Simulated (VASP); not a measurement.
**CdTe (F-43m): a series in uniaxial stress along [111]**

Strain engineering needs slopes: what does uniaxial stress along [111] do to the lattice and the band edges of CdTe?

Calculated with VASP 6.6.1; LDA; plane waves and PAW (Cd, Te), in the first sound run; inputs show where later runs differ.

**1. Set-up**

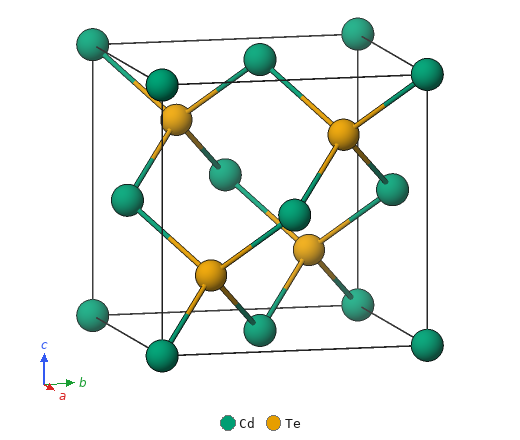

Start, viewed slightly off an axis; cadmium teal, tellurium orange. This picture shows the conventional cell, with its axes. Bonds to atoms that aren't drawn are left out. Some periodic images of atoms are drawn too.

Structure file:

```cif
data_structure
_symmetry_space_group_name_H-M 'F-43m'
_symmetry_Int_Tables_number 216
_cell_length_a 6.4810
_cell_length_b 6.4810
_cell_length_c 6.4810
_cell_angle_alpha 90.000
_cell_angle_beta 90.000
_cell_angle_gamma 90.000
_cell_volume 272.22
loop_
_atom_site_label
_atom_site_type_symbol
_atom_site_symmetry_multiplicity
_atom_site_Wyckoff_symbol
_atom_site_fract_x
_atom_site_fract_y
_atom_site_fract_z
_atom_site_occupancy
Cd1 Cd 4 a 0.00000 0.00000 0.00000 1
Te1 Te 4 d 0.25000 0.25000 0.75000 1
```

**2. Relax the crystal, LDA**

The series starts from the cell that this level prefers, so that zero strain is near zero stress.

This step took 2 runs in a row; the last is shown.

Level: LDA; plane waves and PAW (Cd, Te).

The input, INCAR:

```
SYSTEM = CdTe
PREC = Accurate
ENCUT = 450
EDIFF = 1E-07
NELM = 120
ISMEAR = 0
SIGMA = 0.02
LREAL = .FALSE.
ALGO = Normal
GGA = CA
NBANDS = 15
LASPH = .TRUE.
LORBIT = 11
LWAVE = .FALSE.
LCHARG = .FALSE.
KPAR = 12
IBRION = 2
NSW = 40
ISIF = 3
EDIFFG = -0.005
POTIM = 0.4
```

The input, POSCAR:

```
CdTe
1.0
    0.0000000000      3.2089821090      3.2089821090
    3.2089821090      0.0000000000      3.2089821090
    3.2089821090      3.2089821090      0.0000000000
Cd Te
1 1
Direct
    0.0000000000      0.0000000000      0.0000000000
    0.2500000000      0.2500000000      0.2500000000
```

The input, KPOINTS:

```
Automatic mesh
0
Gamma
8 8 8
0 0 0
```

PAW data sets: Cd and Te (LDA family, release 64).

The run is started by

```
$ mpirun -np 12 vasp_std
```

Log:

```text
[banner, memory and clock lines left out]
running   12 mpi-ranks, on    1 nodes
[...]
|                                                                             |
|           W    W    AA    RRRRR   N    N  II  N    N   GGGG   !!!           |
|           W    W   A  A   R    R  NN   N  II  NN   N  G    G  !!!           |
|           W    W  A    A  R    R  N N  N  II  N N  N  G       !!!           |
|           W WW W  AAAAAA  RRRRR   N  N N  II  N  N N  G  GGG   !            |
|           WW  WW  A    A  R   R   N   NN  II  N   NN  G    G                |
|           W    W  A    A  R    R  N    N  II  N    N   GGGG   !!!           |
|                                                                             |
|     For optimal performance we recommend to set                             |
|       NCORE = 2 up to number-of-cores-per-socket                            |
|     NCORE specifies how many cores store one orbital (NPAR=cpu/NCORE).      |
|     This setting can greatly improve the performance of VASP for DFT.       |
[...]
DAV:   4    -0.629292908150E+01   -0.35194E-01   -0.35191E-01  1298   0.418E+00
[...]
DAV:  11    -0.605062394993E+01   -0.39073E-05   -0.20771E-05  1089   0.409E-02    0.319E-02
DAV:  12    -0.605062297949E+01    0.97044E-06   -0.21116E-06   998   0.121E-02    0.158E-02
DAV:  13    -0.605062291532E+01    0.64161E-07   -0.55036E-07  1017   0.340E-03
   1 F= -.60506229E+01 E0= -.60506229E+01  d E =-.605062E+01
[...]
N       E                     dE             d eps       ncg     rms          rms(c)
DAV:   1    -0.605075524948E+01   -0.13227E-03   -0.24533E-03  1038   0.600E-01    0.856E-02
DAV:   2    -0.605063910095E+01    0.11615E-03   -0.29544E-04  1003   0.256E-01    0.277E-02
DAV:   3    -0.605062797639E+01    0.11125E-04   -0.24067E-05  1017   0.491E-02    0.231E-02
DAV:   4    -0.605062611631E+01    0.18601E-05   -0.28907E-06   989   0.124E-02    0.382E-03
DAV:   5    -0.605062602092E+01    0.95385E-07   -0.28256E-07   946   0.684E-03
   2 F= -.60506260E+01 E0= -.60506260E+01  d E =-.310560E-05
 trial-energy change:   -0.000003  1 .order   -0.000004   -0.000013    0.000004
 step:   0.6571(harm=  0.7447)  dis= 0.00000  next Energy=    -6.050627 (dE=-0.391E-05)
 reached required accuracy - stopping structural energy minimisation
```

It took 2.8 s on 12 MPI ranks of Intel Xeon 6975P-C (Granite Rapids), shared host; peak memory 2.2 GiB; 28 s of CPU time.

Lines that name or quote the potential files are left out of all logs, and their timing lines are given in words.

OUTCAR, selected parts (step 2):

```text
  Total        0.0051087      0.0051087      0.0051087     -0.0000000      0.0000000      0.0000000
  in kB        0.1239539      0.1239539      0.1239539     -0.0000000      0.0000000      0.0000000
  external PRESSURE =       0.1239539 kB  Pullay stress =       0.0000000 kB

 POSITION                                       TOTAL-FORCE (eV/Angst)
 -----------------------------------------------------------------------------------
      6.41612      6.41612      6.41612         0.000000      0.000000      0.000000
      1.60403      1.60403      1.60403        -0.000000     -0.000000     -0.000000
 -----------------------------------------------------------------------------------
    total drift:                                0.000000      0.000000      0.000000

  FREE ENERGIE OF THE ION-ELECTRON SYSTEM (eV)
  ---------------------------------------------------
  free  energy   TOTEN  =        -6.0506260209 eV

  energy  without entropy=       -6.0506260209  energy(sigma->0) =       -6.05062602

 reached required accuracy - stopping structural energy minimisation

[... 3 further parts left out ...]
[key lines of the parts left out:]
E-fermi :   2.5537
```

This run gave:

```
energy(sigma→0) of the program : -6.0506 eV
stress, compression positive   : 0.01 along [111], 0.01 across it (mean), GPa
volume                         : 66.032 Å³
ionic steps                    : 2
```

**3. Strain across the axis, LDA**

One member in full: the axis is strained by 2 %, and the two directions across it are strained alike until their mean stress is under 0.012 GPa or five steps are spent.

This step took 3 runs, each at a new trial strain with the atoms of the one before; the last is shown.

Level: LDA; plane waves and PAW (Cd, Te); cell typed or built by script.

Edit INCAR of step 2 so:

```diff
@@ -15,7 +15,7 @@
 LCHARG = .FALSE.
-KPAR = 12
-IBRION = 2
-NSW = 40
-ISIF = 3
-EDIFFG = -0.005
-POTIM = 0.4
+KPAR = 3
+IBRION = 1
+NSW = 25
+ISIF = 2
+EDIFFG = -0.004
+POTIM = 0.3
```

The input, POSCAR:

```
CdTe
1.0
    0.0550784120      3.2446812700      3.2446812700
    3.2446812700      0.0550784120      3.2446812700
    3.2446812700      3.2446812700      0.0550784120
Cd Te
1 1
Direct
    0.0018200107      0.0018200107      0.0018200107
    0.2481799893      0.2481799893      0.2481799893
```

KPOINTS is that of step 2.

The run is started by

```
$ mpirun -np 3 vasp_std
```

Log:

```text
[banner, memory and clock lines left out]
running    3 mpi-ranks, on    1 nodes
[...]
LDA part: xc-table for (Slater(with rela. corr.)+CA(PZ))
 , standard interpolation
 POSCAR, INCAR and KPOINTS ok, starting setup
[...]
entering main loop
       N       E                     dE             d eps       ncg     rms          rms(c)
DAV:   1     0.949215856220E+02    0.94922E+02   -0.77710E+03  1982   0.930E+02
DAV:   2    -0.278238641609E+01   -0.97704E+02   -0.93337E+02  2279   0.242E+02
DAV:   3    -0.625509427956E+01   -0.34727E+01   -0.34667E+01  2398   0.478E+01
DAV:   4    -0.628926853367E+01   -0.34174E-01   -0.34172E-01  2966   0.410E+00
[...]
DAV:  11    -0.604633412114E+01   -0.38529E-05   -0.20884E-05  2519   0.413E-02    0.310E-02
DAV:  12    -0.604633319638E+01    0.92477E-06   -0.20170E-06  2192   0.122E-02    0.155E-02
DAV:  13    -0.604633313242E+01    0.63952E-07   -0.55019E-07  2454   0.347E-03
   1 F= -.60463331E+01 E0= -.60463331E+01  d E =-.604633E+01
 BRION: g(F)=  0.126E-04 g(S)=  0.000E+00
[...]
N       E                     dE             d eps       ncg     rms          rms(c)
DAV:   1    -0.604634321924E+01   -0.10023E-04   -0.19289E-03  2013   0.292E-01    0.720E-03
DAV:   2    -0.604634420408E+01   -0.98484E-06   -0.11335E-05  2412   0.254E-02    0.279E-03
DAV:   3    -0.604634418841E+01    0.15662E-07   -0.99291E-08  1731   0.265E-03
   2 F= -.60463442E+01 E0= -.60463442E+01  d E =-.110560E-04
 BRION: g(F)=  0.630E-05 g(S)=  0.000E+00 retain N=  1 mean eig= 3.40
 eig:   3.401
[...]
N       E                     dE             d eps       ncg     rms          rms(c)
DAV:   1    -0.604635100512E+01   -0.68010E-05   -0.11128E-02  1978   0.701E-01    0.161E-02
DAV:   2    -0.604635671022E+01   -0.57051E-05   -0.65760E-05  2412   0.611E-02    0.571E-03
DAV:   3    -0.604635663671E+01    0.73512E-07   -0.61842E-07  2377   0.632E-03
   3 F= -.60463566E+01 E0= -.60463566E+01  d E =-.124483E-04
 BRION: g(F)=  0.635E-07 g(S)=  0.000E+00 retain N=  1 mean eig= 3.78
 eig:   3.780
 reached required accuracy - stopping structural energy minimisation
```

Run time: 11 s. Hardware: 3 MPI ranks; peak memory 0.55 GiB.

OUTCAR, selected parts (step 3):

```text
  Total       -0.1577818     -0.1577818     -0.1577818     -0.1562433     -0.1562433     -0.1562433
  in kB       -3.7968348     -3.7968348     -3.7968348     -3.7598132     -3.7598132     -3.7598132
  external PRESSURE =      -3.7968348 kB  Pullay stress =       0.0000000 kB

 POSITION                                       TOTAL-FORCE (eV/Angst)
 -----------------------------------------------------------------------------------
      0.01107      0.01107      0.01107        -0.000605     -0.000605     -0.000605
      1.62504      1.62504      1.62504         0.000605      0.000605      0.000605
 -----------------------------------------------------------------------------------
    total drift:                               -0.000199     -0.000199     -0.000199

  FREE ENERGIE OF THE ION-ELECTRON SYSTEM (eV)
  ---------------------------------------------------
  free  energy   TOTEN  =        -6.0463566367 eV

  energy  without entropy=       -6.0463566367  energy(sigma->0) =       -6.04635664

[... 1 part as in an earlier step ...]

[... 3 further parts left out ...]
[key lines of the parts left out:]
E-fermi :   2.5140
```

This run gave:

- energy(sigma→0) of the program: -6.0464 eV
- stress, compression positive: -1.13 along [111], 0.00 across it (mean), GPa
- ionic steps: 3

**4. Band edges, TB-mBJ with spin-orbit coupling**

Short lines in KPOINTS_OPT sample the zone centre along and across the axis, for masses, and the other valleys.

Level: TB-mBJ, spin-orbit coupling; plane waves and PAW (Cd, Te); cell typed or built by script.

The input, INCAR:

```
SYSTEM = CdTe
PREC = Accurate
ENCUT = 450
EDIFF = 1E-06
NELM = 150
ISMEAR = 0
SIGMA = 0.02
LREAL = .FALSE.
ALGO = Normal
METAGGA = MBJ
LASPH = .TRUE.
LNONCOLLINEAR = .TRUE.
MAGMOM = 0 0 0 0 0 0
NBANDS = 28
GGA_COMPAT = .FALSE.
LSORBIT = .TRUE.
LWAVE = .FALSE.
LCHARG = .FALSE.
KPAR = 3
```

The input, POSCAR:

```
CdTe
1.0
    0.0550784120      3.2446812700      3.2446812700
    3.2446812700      0.0550784120      3.2446812700
    3.2446812700      3.2446812700      0.0550784120
Cd Te
1 1
Direct
    0.0016916556      0.0016916556      0.0016916556
    0.2483083444      0.2483083444      0.2483083444
```

The input, KPOINTS:

```
Automatic mesh
0
Gamma
7 7 7
0 0 0
```

The input, KPOINTS_OPT:

```
Line mode
6
Line-mode
Reciprocal
  0.00000000   0.00000000   0.00000000
  0.03006783   0.03006783   0.03006783

  0.00000000   0.00000000   0.00000000
 -0.01794782   0.01794782  -0.00000000

  0.31000000   0.31000000   0.00000000
  0.50000000   0.50000000   0.00000000

  0.00000000   0.31000000   0.31000000
  0.00000000   0.50000000   0.50000000

  0.45000000   0.45000000   0.45000000
  0.50000000   0.50000000   0.50000000

  0.45000000   0.00000000   0.00000000
  0.50000000   0.00000000   0.00000000

  0.42500000   0.42500000   0.00000000
  0.42543830   0.45082035   0.02582035

  0.50000000   0.50000000   0.50000000
  0.48205218   0.51794782   0.50000000
```

The run is started by

```
$ mpirun -np 3 vasp_ncl
```

Log:

```text
[banner, memory and clock lines left out]
running    3 mpi-ranks, on    1 nodes
[...]
|                                                                             |
|               ----> ADVICE to this user running VASP <----                  |
|                                                                             |
|     You enforced a specific xc type in the INCAR file but a different       |
|     [... a line on the potential file left out ...]
|     I HOPE YOU KNOW WHAT YOU ARE DOING!                                     |
|                                                                             |

 LDA part: xc-table for (None), standard interpolation
 POSCAR, INCAR and KPOINTS ok, starting setup
[...]
entering main loop
       N       E                     dE             d eps       ncg     rms          rms(c)
DAV:   1    -0.463730408057E+02   -0.46373E+02   -0.75308E+03  4736   0.999E+02
DAV:   2    -0.152228079631E+03   -0.10586E+03   -0.10239E+03  5132   0.270E+02
DAV:   3    -0.156942157949E+03   -0.47141E+01   -0.46850E+01  5580   0.578E+01
DAV:   4    -0.156994900219E+03   -0.52742E-01   -0.52721E-01  5576   0.542E+00
[...]
DAV:  38    -0.155626364460E+03    0.78889E-05   -0.37749E-11  2372   0.389E-05    0.267E-05
DAV:  39    -0.155626362185E+03    0.22743E-05   -0.14866E-11  2376   0.287E-05    0.296E-05
DAV:  40    -0.155626361769E+03    0.41655E-06   -0.19096E-12  2376   0.843E-06
   1 F= -.15562636E+03 E0= -.15562636E+03  d E =-.307788E-21  mag=     0.0000    -0.0000     0.0000
 Start KPOINTS_OPT (optional k-point list driver)
k-point batch [1-48\48]
       N       E                     dE             ncg
DAV:   1     0.262631527857E+04   -0.13397E+05     2720
DAV:   2    -0.253603521742E+04   -0.51624E+04     2992
DAV:   3    -0.276914933547E+04   -0.23311E+03     3180
DAV:   4    -0.277170254333E+04   -0.25532E+01     3412
DAV:   5    -0.277174457022E+04   -0.42027E-01     3088
DAV:   6    -0.277174593493E+04   -0.13647E-02     3288
DAV:   7    -0.277174598740E+04   -0.52470E-04     3148
DAV:   8    -0.277174598967E+04   -0.22663E-05     2464
DAV:   9    -0.277174598978E+04   -0.11116E-06     2072
```

Run time: 2.9 min. Hardware: 3 MPI ranks; peak memory 1.7 GiB; 8.5 min of CPU time.

From OUTCAR (step 4):

```text
  LATTYP: Found a trigonal (rhomboedric) cell.
 ALAT       =     4.5890028023
 COS(alpha) =     0.5169005113

 Subroutine GETGRP returns: Found  6 space group operations
 (whereof  6 operations were pure point group operations)

The static configuration has the point symmetry C_3v.

 Found     84 irreducible k-points:

   k-points           NKPTS =     84   k-points in BZ     NKDIM =     84   number of bands    NBANDS=     28

   dimension x,y,z NGX =    32 NGY =   32 NGZ =   32
   dimension x,y,z NGXF=    64 NGYF=   64 NGZF=   64

   ENCUT  =  450.0 eV  33.07 Ry    5.75 a.u.   7.94  7.94  7.94*2*pi/ulx,y,z

   NELECT =      18.0000    total number of electrons

 E-fermi :   3.1727

 k-point     1 :       0.0000    0.0000    0.0000
  band No.  band energies     occupation
    ...
     14       2.1703      1.00000
     15       2.9513      1.00000
     16       2.9513      1.00000
     17       3.0475      1.00000
     18       3.0475      1.00000
     19       4.6039      0.00000
     20       4.6039      0.00000
     21       7.6412      0.00000
     22       7.6412      0.00000
     23       7.9443      0.00000
    ...

 k-point     2 :       0.1429   -0.0000   -0.0000
  band No.  band energies     occupation
    ...
     14       1.4746      1.00000
     15       2.3480      1.00000
     16       2.3919      1.00000
     17       2.8145      1.00000
     18       2.8263      1.00000
     19       5.3404      0.00000
     20       5.3486      0.00000
     21       7.8852      0.00000
     22       7.9716      0.00000
     23       8.0277      0.00000
    ...

  Total      -14.1076525    -14.1076525    -14.1076525     -0.1538635     -0.1538635     -0.1538635
  in kB     -339.4841931   -339.4841931   -339.4841931     -3.7025448     -3.7025448     -3.7025448
  external PRESSURE =    -339.4841931 kB  Pullay stress =       0.0000000 kB

 POSITION                                       TOTAL-FORCE (eV/Angst)
 -----------------------------------------------------------------------------------
      0.01107      0.01107      0.01107        -0.043248     -0.043248     -0.043248
      1.62504      1.62504      1.62504         0.043248      0.043248      0.043248
 -----------------------------------------------------------------------------------
    total drift:                               -0.096451     -0.096451     -0.096451

  FREE ENERGIE OF THE ION-ELECTRON SYSTEM (eV)
  ---------------------------------------------------
  free  energy   TOTEN  =      -155.6263617687 eV

  energy  without entropy=     -155.6263617687  energy(sigma->0) =     -155.62636177

 Spin-Orbit-Coupling matrix elements
 Ion:    1  E_soc:     -0.0579163
 Ion:    2  E_soc:     -0.1872677

[... 1 part as in an earlier step ...]

[... 7 further parts left out ...]
```

**5. Band edges, r2SCAN with spin-orbit coupling**

Short lines in KPOINTS_OPT sample the zone centre along and across the axis, for masses, and the other valleys.

Level: r2SCAN, spin-orbit coupling; plane waves and PAW (Cd, Te); cell typed or built by script.

Edit INCAR of step 4 so:

```diff
@@ -4,3 +4,3 @@
 EDIFF = 1E-06
-NELM = 150
+NELM = 100
 ISMEAR = 0
@@ -9,3 +9,3 @@
 ALGO = Normal
-METAGGA = MBJ
+METAGGA = R2SCAN
 LASPH = .TRUE.
```

POSCAR is that of step 4.

KPOINTS is that of step 4.

KPOINTS_OPT is that of step 4.

The run is started by

```
$ mpirun -np 3 vasp_ncl
```

Log:

```text
[banner, memory and clock lines left out]
running    3 mpi-ranks, on    1 nodes
[...]
[... a notice as in an earlier step ...]

 LDA part: xc-table for (None), standard interpolation
 POSCAR, INCAR and KPOINTS ok, starting setup
[...]
entering main loop
       N       E                     dE             d eps       ncg     rms          rms(c)
DAV:   1    -0.681214316379E+03   -0.68121E+03   -0.76638E+03  4728   0.102E+03
DAV:   2    -0.790095379437E+03   -0.10888E+03   -0.10501E+03  5128   0.273E+02
DAV:   3    -0.795235623798E+03   -0.51402E+01   -0.51100E+01  5568   0.612E+01
DAV:   4    -0.795291698512E+03   -0.56075E-01   -0.56053E-01  5696   0.574E+00
[...]
DAV:  14    -0.790820496790E+03   -0.49109E-05   -0.17298E-05  4900   0.576E-02    0.199E-02
DAV:  15    -0.790820494612E+03    0.21780E-05   -0.56020E-06  5064   0.372E-02    0.671E-03
DAV:  16    -0.790820494623E+03   -0.10800E-07   -0.15680E-07  2412   0.305E-03
   1 F= -.79082049E+03 E0= -.79082049E+03  d E =-.546546E-12  mag=    -0.0000     0.0000     0.0000
 Start KPOINTS_OPT (optional k-point list driver)
k-point batch [1-48\48]
       N       E                     dE             ncg
DAV:   1     0.227921666478E+04   -0.13744E+05     2712
DAV:   2    -0.302574570731E+04   -0.53050E+04     3008
DAV:   3    -0.327045920528E+04   -0.24471E+03     3224
DAV:   4    -0.327348243272E+04   -0.30232E+01     3476
DAV:   5    -0.327351215820E+04   -0.29725E-01     2976
DAV:   6    -0.327351304607E+04   -0.88787E-03     3416
DAV:   7    -0.327351307163E+04   -0.25565E-04     2736
DAV:   8    -0.327351307265E+04   -0.10204E-05     2048
DAV:   9    -0.327351307275E+04   -0.90758E-07     1680
```

The job ended after 3.6 min (3 MPI ranks; peak memory 1.6 GiB).

From OUTCAR (step 5):

```text
  Total        1.0501742      1.0501742      1.0501742     -0.1554434     -0.1554434     -0.1554434
  in kB       25.2712175     25.2712175     25.2712175     -3.7405647     -3.7405647     -3.7405647
  external PRESSURE =      25.2712175 kB  Pullay stress =       0.0000000 kB

 POSITION                                       TOTAL-FORCE (eV/Angst)
 -----------------------------------------------------------------------------------
      0.01107      0.01107      0.01107         0.012214      0.012214      0.012214
      1.62504      1.62504      1.62504        -0.012214     -0.012214     -0.012214
 -----------------------------------------------------------------------------------
    total drift:                               -0.000059     -0.000059     -0.000059

  FREE ENERGIE OF THE ION-ELECTRON SYSTEM (eV)
  ---------------------------------------------------
  free  energy   TOTEN  =      -790.8204946228 eV

  energy  without entropy=     -790.8204946228  energy(sigma->0) =     -790.82049462

[... 2 parts as in an earlier step ...]

[... 1 further part left out ...]
[key lines of the parts left out:]
E-fermi :   2.8148
```

Read from the output:

```
energy(sigma→0) of the program : -790.8205 eV
stress, compression positive   : 1.78 along [111], 2.90 across it (mean), GPa
```

The run ends at a pressure of 2.53 GPa, with forces up to 0.021 eV/Å.

(Continued in part 2 of 2.)

[Lines on the potential files, build, host, timing and source positions are cut from VASP's logs without a mark.]

[Logs are printed without paths, hosts, clocks, repeated set-up lines and the standing remarks that a program may print on its own settings, such as how far it seeks lower states.]

[Hosts, paths, dates, database ids (printed as entryN), source tags and the programs' standing remarks are cut or masked in the printed files.]

[In band tables of VASP the shares of atoms and orbitals are scaled to a sum of 1 inside the atoms' spheres.]
